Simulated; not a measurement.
# InP (honeycomb monolayer): the gap up the ladder of methods

What gap does each level of theory give for InP (honeycomb monolayer), and in what time?

Program: an electronic-structure code. Level of theory: density functionals, hybrids and G0W0, plane waves, PAW. Results are calculated unless marked as measured.

**1. The structure**

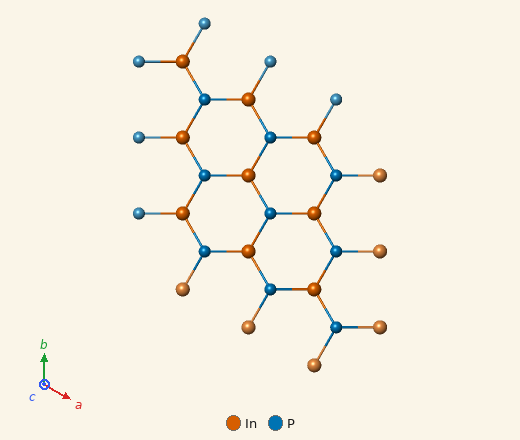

The starting structure, seen from above (indium orange, phosphorus blue). 3×3×1 cells are drawn. Some periodic images of atoms are drawn too.

The cell holds 2 atoms: 1 In and 1 P. Its edges and angles: a = 4.172 Å, b = 4.172 Å, c = 24.200 Å, α = 90.0°, β = 90.0°, γ = 120.0°. Vacuum lies along c.

The structure was relaxed with PBEsol. The runs that relaxed it are not among those shown. The Coulomb interaction is cut off across the vacuum.

The logs state that the PAW files were generated under PBE.

**2. PBEsol on the 6×6×1 mesh**

Levels along a band path and on the mesh show where this functional puts the band edges.

This step: DFT, PBEsol, plane waves, PAW; PAW set soft_1.

Input file input.yaml:

```yaml
crystal:
  lattice:
    - [4.1722798442, 0.0, 0.0]
    - [-2.0861399221, 3.6133003367, 0.0]
    - [0.0, 0.0, 24.2]
  atoms:
    - { symbol: In, position: [0.3333333333, 0.6666666667, 0.4901038385] }
    - { symbol: P, position: [0.6666666667, 0.3333333333, 0.5098961615] }
  periodic: [true, true, false]
kpoints:
  mp_grid: { grid: [6, 6, 1] }
  band_path:
    path:
      - [0, 0, 0]
      - [0.5, 0, 0]
      - [0.3333333333333, 0.3333333333333, 0]
      - [0, 0, 0]
    npoints: 10
hamiltonian:
  xc: pbesol
  pseudopotentials: { kind: paw, paw: { folder: soft_1 }, xc_functional: pbe }
scf:
  occupations: { method: fermi_dirac, width: 0.02 }
  n_extra_bands: 4
output:
  eigenvalues: true
  write_density: true
  write_potential: true
  elf: true
  volumetric_format: npy
```

The run is started by

```
> dft run input.yaml --threads 8 --pin off --max-ram 17510MiB --backend cpu --events-out ev --progress --plain --runs-dir out
```

Numbers of over 12 decimals in the logs are rounded to 6 here.

Log:

```text
scf.n_extra_bands = 4 over 9 filled bands (N_el = 18.0): the run solves 13 bands
Engine: dft, aarch64-unknown-linux-gnu
Pseudopotentials: kind: paw
Pseudopotential: In, paw, valence charge 13, recommended cutoff 420 eV (normal), soft_1/In.paw
Pseudopotential: P, paw, valence charge 5, recommended cutoff 420 eV (normal), soft_1/P.paw
Functional definition: PBEsol
  exchange = pbesol_x
  correlation = pbesol_c
Crystal: 2 atoms, lattice volume = 364.832 Å³
Basis set: ecut = 420 eV, 7035 PW (Γ)
Bands: 13, of which v1, the nominal top of the filled ones, is band 9 counted from 1 (8 counted from 0)
Symmetry: 6 space group operations
Space group: P3m1 (ITA 156), of the structure as read, at distance tolerance 7.1e-5 Å
k-points: 7 of 36 (time reversal used)
Non-local potential: In, projectors of the file, l = 0: 2, l = 1: 2, l = 2: 2, l = 3: 1
Non-local potential: P, projectors of the file, l = 0: 2, l = 1: 2, l = 2: 1
PAW form: soft (Blöchl's): semilocal exchange-correlation on the pseudo side does not see the compensation charge
PAW frozen core: In, regenerated for the run's functional, and the local potential with it (the file was generated under x = pbe(κ = 0.804, μ = 0.219515), c = pbe(β = 0.066725))
PAW frozen core: P, regenerated for the run's functional, and the local potential with it (the file was generated under x = pbe(κ = 0.804, μ = 0.219515), c = pbe(β = 0.066725))
PAW one-centre angular grid: In, 590 points (default); XC on 64 Gauss nodes
PAW one-centre angular grid: P, 110 points (default); XC on 64 Gauss nodes
Initial density: superposition of atomic densities (neutral atoms: chi_scale 0, normalization atom)
Initial wavefunctions: pseudopotential atomic-orbital guess
Functional: x = pbesol(κ = 0.804, μ = 0.123457), c = pbesol(β = 0.046)
SCF iter   1: F=—  HF=-6265.535654 eV  |F-HF|=—  |Δ(HF+E_count)|=         —  Δρ=1.60e-2  dr2=2.36e0  ethr=3.10e-3  ⟨swp⟩=12.6  Hψ=956  notcnv=0
preconditioner: auto → none  [insulator: Δε(μ)=1.606 eV  Ē_g=13.724 eV  σ=0.020 eV  W_gap=1.00  n_scr=12 (ndim 8)  ℏωp=8.2 eV  f_vac=0.767  D(μ)=0.00/eV (n_scr^D=0)  ε∞_Penn≈1.4]
SCF iter   2: F=—  HF=-6265.246852 eV  |F-HF|=—  |Δ(HF+E_count)|=   2.89e-1  Δρ=1.08e-2  dr2=1.92e0  ethr=3.10e-3  ⟨swp⟩=4.4  Hψ=306  notcnv=0
SCF iter   3: F=—  HF=-6264.939244 eV  |F-HF|=—  |Δ(HF+E_count)|=   3.08e-1  Δρ=4.89e-3  dr2=2.42e-1  ethr=3.10e-3  ⟨swp⟩=5.0  Hψ=389  notcnv=0
SCF iter   4: F=—  HF=-6264.895249 eV  |F-HF|=—  |Δ(HF+E_count)|=   4.40e-2  Δρ=2.42e-3  dr2=2.13e-2  ethr=1.34e-3  ⟨swp⟩=4.1  Hψ=247  notcnv=0
SCF iter   5: F=—  HF=-6264.894002 eV  |F-HF|=—  |Δ(HF+E_count)|=   1.25e-3  Δρ=4.83e-4  dr2=2.24e-3  ethr=1.18e-4  ⟨swp⟩=4.6  Hψ=244  notcnv=0
SCF iter   6: F=—  HF=-6264.893622 eV  |F-HF|=—  |Δ(HF+E_count)|=   3.80e-4  Δρ=1.14e-4  dr2=1.24e-4  ethr=1.24e-5  ⟨swp⟩=3.3  Hψ=202  notcnv=0
SCF iter   7: F=—  HF=-6264.893606 eV  |F-HF|=—  |Δ(HF+E_count)|=   1.60e-5  Δρ=2.30e-5  dr2=1.97e-6  ethr=6.90e-7  ⟨swp⟩=2.7  Hψ=163  notcnv=0
SCF iter   8: F=—  HF=-6264.893569 eV  |F-HF|=—  |Δ(HF+E_count)|=   3.73e-5  Δρ=6.97e-6  dr2=5.55e-7  ethr=1.09e-8  ⟨swp⟩=3.3  Hψ=198  notcnv=0
SCF iter   9: F=-6264.893569 eV  HF=-6264.893569 eV  |F-HF|=7.95e-10  |Δ(HF+E_count)|=  8.77e-10  Δρ=9.20e-7  dr2=3.56e-9  ethr=5.56e-10  ⟨swp⟩=4.9  Hψ=493  notcnv=0
SCF 1 converged in 9 iterations: F = -6264.893569 eV  dr2 = 3.56e-9
[...]
NSCF: frozen V_eff on 31 k-points
WARN: The output density's exchange-correlation potential varies sharply where the density is thin. Do not read a vacuum level from v_tot or v_xc, or from such a field of the output density. On a cell that repeats whose density bears no net charge and no dipole along the vacuum's axis use v_es (v_loc + v_h of the components); under efield.dipole_correction with no amplitude use v_es + v_field, which holds any externa [...]
SCF converged after 9 iterations
Free energy (F): -6264.893569 eV
Harris-Foulkes:  -6264.893569 eV  (|F-HF|=7.95e-10)
Internal energy: -6264.893569 eV  (E = F + TS)
E sigma→0 (E₀):  -6264.893569 eV
Fermi energy:    -4.627594 eV
--- Per-component energies (eV) ---
  E_band       = -264.663217
  E_kinetic    = 285.664912
  E_local      = -11742.806852  (includes V_loc(G=0)·N_el)
  E_nonlocal   = 361.031751
  E_hartree    = 5632.397502
  E_xc         = -212.414092
  E_vxc        = -148.708340  (∫ρ·V_xc dr)
  E_paw        = -4681.011111  (= ΣΔE_a)
  E_vpaw       = -284.639956  (= ΣTr[D̂ρ^β])
  E_aug_tail   = 0.000141  (compensation charges beyond the density's cutoff)
  E_ewald      = 4091.962180
  E_core_change = 0.282000  (= ΣΔE_core)
  E_smearing   = -0.000000  (= −TS)
  E_closure    = -0.000000  (closes the sum)
  Σ components = -6264.893569   (vs F -6264.893569, Δ=0.00e0)
--- Band table (eV; the first three rows and the last of 7) ---
  k-point 0: bands = [... 5 lower, -15.4009, -7.2229, -5.3932, -5.3932, -4.0526, -1.5553, -0.2637, -0.2637]
  k-point 1: bands = [... 5 lower, -15.1602, -7.5928, -6.5908, -5.8272, -2.8586, -1.4208 (-1.4208°), -0.3539, 0.1051]
  k-point 2: bands = [... 5 lower, -14.5214, -9.5119, -6.4929, -6.0888, -2.8295, -1.9914, 0.2258, 1.0240]
  k-point 6: bands = [... 5 lower, -13.7726, -10.4893, -8.2214, -5.2164, -3.0544, 0.2111, 0.2982, 1.7178]
  ° read free of the cell's end (the report's vacuum.weakly_bound_levels)
```

Wall time 1.9 s (8 threads of Arm Neoverse V1, shared host); peak memory 0.59 GiB.

This step gave:

| Property | Result |
| --- | --- |
| filled bands | 9 |
| gap | 1.164 eV |
| valence top at | K |
| conduction bottom at | Γ |
| least direct gap | 1.341 eV |
| cell height | 24.2 Å |
| thickness between outer atoms | 0.4790 Å |
| ionisation potential (top face) | 5.688 eV |
| electron affinity (top face) | 4.524 eV |

Over mesh and path the gap is 1.164 eV, from k = (0.333, 0.333, 0.000) to k = Γ. The least direct gap found is 1.341 eV, at k = Γ. The program's warnings for this run: xc potential rough in thin density.

**3. PBEsol+SOC on the 6×6×1 mesh**

This run has two-component orbitals with spin-orbit coupling.

This step: DFT, PBEsol with spin-orbit coupling, plane waves, PAW; PAW set soft_1.

input.yaml, the sections that differ from step 2:

```yaml
hamiltonian:
  xc: pbesol
  pseudopotentials: { kind: paw_fr, paw: { folder: soft_1 }, xc_functional: pbe }
scf:
  occupations: { method: fermi_dirac, width: 0.02 }
  n_extra_bands: 8
magnetization:
  noncollinear: true
  spin_orbit: true
output:
  eigenvalues: true
# crystal, kpoints: as in step 2
```

Log:

```text
[...]
non-collinear run that drives no moment, with spin-orbit: no starting moment large enough to seed its density (crystal.atoms[].spin), no starting occupations that ask for one, no magnetisation constraint and no magnetic field, so the semilocal B_xc is pinned to zero
Crystal: 2 atoms, lattice volume = 364.832 Å³
Basis set: ecut = 420 eV, 7035 PW (Γ)
Bands: 26, of which v1, the nominal top of the filled ones, is band 18 counted from 1 (17 counted from 0)
Symmetry: 6 space group operations + 6 with time reversal
[...]
k-points: 7 of 36 (time reversal used)
Projection manifold: j_resolved (fully-relativistic pseudo-atomic orbitals)
[...]
SCF iter   1: F=—  HF=-6267.406650 eV  |F-HF|=—  |Δ(HF+E_count)|=         —  Δρ=1.58e-2  dr2=2.30e0  dr2_m=0.00e0 (ungated)  ethr=3.10e-3  |M|=0.00e0 ∫|m|=0.00e0 μB  |m|>n=0.0e0 m-floor=0.0e0 τ_xc=0.0e0  β_m=0.30  ⟨swp⟩=15.4  Hψ=1859  notcnv=0
[...]
SCF converged after 9 iterations
Magnetization: |M| = 0.0000 μB,  M = (+0.0000, +0.0000, +0.0000) μB
Absolute magnetization: 0.0000 μB (∫|m|)
  site 0: m = (+0.0000, +0.0000, +0.0000) μB, |m| = 0.0000 μB  (R = 1.01 Å)
  site 1: m = (+0.0000, +0.0000, +0.0000) μB, |m| = 0.0000 μB  (R = 1.01 Å)
Free energy (F): -6266.774152 eV
[...]
Internal energy: -6266.774152 eV  (E = F + TS)
E sigma→0 (E₀):  -6266.774152 eV
Fermi energy:    -4.626888 eV
[...]
--- Band table (eV; the first three rows and the last of 7) ---
  k-point 0: bands = [... 14 lower, -5.4562, -5.4562, -5.3417, -5.3417, -4.0512, -4.0512, -1.5578 (-1.5580°), -1.5578 (-1.5580°), ... 4 higher]
  k-point 1: bands = [... 14 lower, -6.6316, -6.5640, -5.8354, -5.8261, -2.8686, -2.8505, -1.4452 (-1.4452°), -1.4075 (-1.4075°), ... 4 higher]
  k-point 2: bands = [... 14 lower, -6.5050, -6.5029, -6.1007, -6.0756, -2.8406, -2.8237, -1.9980, -1.9904, ... 4 higher]
  k-point 6: bands = [... 14 lower, -8.2886, -8.1662, -5.2291, -5.2087, -3.0669, -3.0561, 0.2019, 0.2239, ... 4 higher]
  ° read free of the cell's end (the report's vacuum.weakly_bound_levels)
```

Wall time 9.4 s (8 threads); peak memory 1.3 GiB.

Numbers from this step:

- filled bands: 18
- gap: 1.157 eV
- valence top at: K
- conduction bottom at: Γ
- least direct gap: 1.290 eV
- cell height: 24.2 Å
- thickness between outer atoms: 0.4790 Å
- ionisation potential (top face): 5.678 eV
- electron affinity (top face): 4.521 eV

Over mesh and path the gap is 1.157 eV, from k = (0.333, 0.333, 0.000) to k = Γ. The least direct gap found is 1.290 eV, at k = Γ. PBEsol+SOC against PBEsol: 1.157 − 1.164 = −0.007 eV, with the same mesh, set of files (read in its fully relativistic form for the spin-orbit run) and cutoff, and both edges at the same k points.

**4. r2SCAN on the 6×6×1 mesh**

r2SCAN is a meta-GGA: it depends on the kinetic-energy density as well as on the density and its gradient.

This step: DFT, r2SCAN, plane waves, PAW; PAW set soft_1.

input.yaml, the sections that differ from step 3:

```yaml
kpoints:
  mp_grid: { grid: [6, 6, 1] }
  band_path:
    path: [[0.0, 0.0, 0.0], [0.5, 0.0, 0.0], [0.3333333333, 0.3333333333, 0.0]]
    npoints: 1
hamiltonian:
  xc: r2scan
  pseudopotentials: { kind: paw, paw: { folder: soft_1 } }
scf:
  occupations: { method: fixed }
  n_extra_bands: 4
# crystal, output: as in step 3
# magnetization: removed
```

Log:

```text
[...]
Crystal: 2 atoms, lattice volume = 364.832 Å³
Basis set: ecut = 500 eV, 9335 PW (Γ), exchange–correlation on 128×128×720 points (64 copies of the dense FFT grid, shifted against one another)
Bands: 13, of which v1, the nominal top of the filled ones, is band 9 counted from 1 (8 counted from 0)
Symmetry: 6 space group operations
[...]
k-points: 7 of 36 (time reversal used)
[...]
k-point 0: bands = [... 5 lower, -15.9221, -7.3773, -5.4922, -5.4922, -3.6855, -1.3496 (-1.3502°), -0.0852, 0.0597]
  k-point 1: bands = [... 5 lower, -15.6718, -7.6744, -6.7274, -5.9381, -2.5781, -1.1687 (-1.1689°), -0.0520, 0.2704]
  k-point 2: bands = [... 5 lower, -15.0127, -9.6500, -6.6283, -6.2215, -2.5874, -1.7212, 0.4663, 1.2231]
  k-point 6: bands = [... 5 lower, -14.2538, -10.6412, -8.3871, -5.3425, -2.8839, 0.4743, 0.7127, 2.0751]
  ° read free of the cell's end (the report's vacuum.weakly_bound_levels)
[key lines of the parts left out:]
SCF converged after 9 iterations
Free energy (F): -6370.754894 eV
Fermi energy:    -5.342540 eV
```

Elapsed: 2.9 s, on 8 threads; peak memory 1.2 GiB; 20 s of CPU time.

Numbers from this step:

```
gap                             : 1.657 eV
valence top at                  : K
conduction bottom at            : Γ
least direct gap                : 1.807 eV
ionisation potential (top face) : 5.883 eV
electron affinity (top face)    : 4.226 eV
```

Over mesh and listed points the gap is 1.657 eV, from k = (0.333, 0.333, 0.000) to k = Γ. The least direct gap found is 1.807 eV, at k = Γ. r2SCAN against PBEsol: 1.657 − 1.164 = +0.493 eV. The runs also differ in plane-wave cutoff (420 eV and 500 eV), so how much of this comes from the functional alone is not known.

**5. HSE06 on the 3×3×1 mesh**

HSE06 mixes in a quarter of exact exchange at short range.

This step: DFT, HSE06, plane waves, PAW; PAW set soft_1.

Edit input.yaml of step 4 so:

```diff
@@ -10,3 +10,3 @@
 kpoints:
-  mp_grid: { grid: [6, 6, 1] }
+  mp_grid: { grid: [3, 3, 1] }
   band_path:
@@ -15,3 +15,3 @@
 hamiltonian:
-  xc: r2scan
+  xc: hse06
   pseudopotentials: { kind: paw, paw: { folder: soft_1 } }
@@ -20,2 +20,3 @@
   n_extra_bands: 4
+  convergence: { dr2_threshold: 1.0e-10 }
 output:
```

Log:

```text
[...]
davidson cushion auto → on  (no smearing: the cushion is to keep the highest requested band from converging to the state above it; pin scf.eigensolver.cushion to override)
Crystal: 2 atoms, lattice volume = 364.832 Å³
Basis set: ecut = 420 eV, 7035 PW (Γ)
Bands: 13, of which v1, the nominal top of the filled ones, is band 9 counted from 1 (8 counted from 0)
Symmetry: 6 space group operations
[...]
k-points: 3 of 9 (time reversal used)
[...]
Internal energy: -6357.397479 eV  (E = F + TS)
E sigma→0 (E₀):  -6357.397479 eV
Fermi energy:    -5.514474 eV
[...]
--- Band table (eV) ---
  k-point 0: bands = [... 5 lower, -16.7664, -7.6908, -5.7258, -5.7258, -3.4301, -1.3925, -0.1700, 0.2897]
  k-point 1: bands = [... 5 lower, -15.8053, -10.0740, -6.8915, -6.4397, -2.2918, -1.5259, 0.3494, 1.1013]
  k-point 2: bands = [... 5 lower, -15.0090, -11.1366, -8.6970, -5.5145, -2.6345, 0.5883, 1.1040, 1.9916]
  the weakly bound empty levels are not read free of the cell's end (exact_exchange)
[key lines of the parts left out:]
Free energy (F): -6357.397479 eV
```

The job ended after 9.1 s (8 threads; peak memory 0.86 GiB; 50 s of CPU time).

Numbers from this step:

```yaml
gap: 2.084 eV
valence_top_at: K
conduction_bottom_at: Γ
least_direct_gap: 2.296 eV
ionisation_potential_top_face: 6.074 eV
electron_affinity_top_face: 3.990 eV
exact_exchange_fraction: 0.25
```

Over mesh and listed points the gap is 2.084 eV, from k = (0.333, 0.333, 0.000) to k = Γ. The least direct gap found is 2.296 eV, at k = Γ. HSE06 against PBEsol: 2.084 − 1.164 = +0.920 eV. The runs also differ in mesh (6×6×1 and 3×3×1), so how much of this comes from the functional alone is not known.

**6. PBE0 on the 3×3×1 mesh**

PBE0 mixes in a quarter of exact exchange at all distances.

This step: DFT, PBE0, plane waves, PAW; PAW set soft_1.

Edit input.yaml of step 5 so:

```diff
@@ -15,3 +15,3 @@
 hamiltonian:
-  xc: hse06
+  xc: pbe0
   pseudopotentials: { kind: paw, paw: { folder: soft_1 } }
@@ -20,4 +20,7 @@
   n_extra_bands: 4
-  convergence: { dr2_threshold: 1.0e-10 }
 output:
   eigenvalues: true
+  write_density: true
+  write_potential: true
+  elf: true
+  volumetric_format: npy
```

Log:

```text
[...]
Crystal: 2 atoms, lattice volume = 364.832 Å³
Basis set: ecut = 420 eV, 7035 PW (Γ)
Bands: 13, of which v1, the nominal top of the filled ones, is band 9 counted from 1 (8 counted from 0)
Symmetry: 6 space group operations
[...]
k-points: 3 of 9 (time reversal used)
[...]
Internal energy: -6356.872548 eV  (E = F + TS)
E sigma→0 (E₀):  -6356.872548 eV
Fermi energy:    -5.877511 eV
[...]
--- Band table (eV) ---
  k-point 0: bands = [... 5 lower, -17.1981, -8.1133, -6.0933, -6.0933, -3.0793, -1.1022, -0.0653, 0.4755]
  k-point 1: bands = [... 5 lower, -16.2343, -10.4816, -7.2703, -6.8248, -1.9399, -1.1787, 0.5911, 1.2664]
  k-point 2: bands = [... 5 lower, -15.4346, -11.5573, -9.0889, -5.8775, -2.2959, 0.9346, 1.4826, 2.3146]
  the weakly bound empty levels are not read free of the cell's end (exact_exchange)
[key lines of the parts left out:]
Free energy (F): -6356.872548 eV
```

Run time: 8.8 s. Hardware: 8 threads; peak memory 0.86 GiB; 48 s of CPU time.

This step gave:

| Property | Result |
| --- | --- |
| gap | 2.798 eV |
| valence top at | K |
| conduction bottom at | Γ |
| least direct gap | 3.014 eV |
| ionisation potential (top face) | 6.442 eV |
| electron affinity (top face) | 3.644 eV |
| exact-exchange fraction | 0.25 |

Over mesh and listed points the gap is 2.798 eV, from k = (0.333, 0.333, 0.000) to k = Γ. The least direct gap found is 3.014 eV, at k = Γ. PBE0 against HSE06: 2.798 − 2.084 = +0.714 eV, with the same mesh, files and cutoff, and both edges at the same k points. The program's warnings for this run: xc potential rough in thin density.

**7. G0W0@PBEsol, 6×6×1 mesh, 707 empty bands, screening to 90 eV, PAW set soft_1 files**

G0W0 replaces the xc potential by a self-energy built once from the orbitals of the start. Levels are corrected in the window of bands that the input names, at points of the mesh.

This step: G0W0 on PBEsol, plane waves, PAW; PAW set soft_1.

Input file input.yaml:

```yaml
crystal:
  lattice:
    - [4.1722798442, 0.0, 0.0]
    - [-2.0861399221, 3.6133003367, 0.0]
    - [0.0, 0.0, 24.2]
  atoms:
    - { symbol: In, position: [0.3333333333, 0.6666666667, 0.4901038385] }
    - { symbol: P, position: [0.6666666667, 0.3333333333, 0.5098961615] }
  periodic: [true, true, false]
kpoints:
  mp_grid: { grid: [6, 6, 1] }
hamiltonian:
  xc: pbesol
  pseudopotentials: { kind: paw, paw: { folder: soft_1 }, xc_functional: pbe }
scf:
  occupations: { method: fixed }
  convergence: { dr2_threshold: 1.0e-10 }
gw:
  n_empty_bands: 707
  ecut_chi: 90.0
  qp_bands: [v2, c2]
  qp_kpoints: band_edges
  screening: { model: contour_deformation }
```

Log:

```text
[...]
Crystal: 2 atoms, lattice volume = 364.832 Å³
Basis set: ecut = 420 eV, 7035 PW (Γ)
Bands: 13, of which v1, the nominal top of the filled ones, is band 9 counted from 1 (8 counted from 0)
Symmetry: 6 space group operations
[...]
k-points: 7 of 36 (time reversal used)
[...]
1    11     -1.4207    -4.6689    -3.0482    -8.0157  0.7019    -1.1219    -1.1222  root
[...]
6     8     -8.2214   -15.0138     2.3766   -12.0822  0.6239    -8.8043    -8.7764  root
     6     9     -5.2164   -14.3311     1.3855   -12.3449  0.6629    -5.8466    -5.8170  root
     6    10     -3.0543    -6.3779    -3.3007   -10.0509  0.6999    -2.6725    -2.6821  root
     6    11      0.2111    -3.7259    -3.4172    -7.3907  0.7325     0.4674     0.4587  root
[key lines of the parts left out:]
SCF converged after 11 iterations
Free energy (F): -6264.893569 eV
Fermi energy:    -5.216368 eV
```

Elapsed: 5.5 min, on 8 threads; peak memory 14 GiB.

Numbers from this step:

```yaml
bands_summed: 716
plane_waves_in_the_screening_matrix: 739
g0w0_gap_over_the_corrected_points: 2.260 eV
k_of_the_valence_top: 0.3333, 0.3333, 0
k_of_the_conduction_bottom: 0, 0, 0
starting_gap_on_the_mesh: 1.164 eV
z_at_the_valence_top: 0.6629
z_at_the_conduction_bottom: 0.7068
least_direct_g0w0_gap_over_the_corrected_points: 2.396 eV
```

Over 6 of 7 irreducible mesh points the G0W0 gap is 2.260 eV, from k = (0.333, 0.333, 0.000) to k = Γ. The PBEsol gap of this run on the mesh is 1.164 eV. The two states that bound the G0W0 gap lie that far apart at the start, so the correction of the gap is 2.260 − 1.164 = +1.096 eV.

(Continued in part 2 of 2.)

[Paths, hosts, dates, memory and timing lines, banners, echoed tables and standing remarks are left out of the program output.]

[Logs are printed without paths, hosts, clocks, repeated set-up lines and the standing remarks that a program may print on its own settings, such as how far it seeks lower states.]

[Runs of the session that timed out or met a known fault of the program may be left out.]

[Cells called generated may have been cut or substituted from an entry of the Crystallography Open Database or the Materials Project.]

[Hosts, paths, dates, database ids (printed as entryN), source tags and the programs' standing remarks are cut or masked in the printed files.]
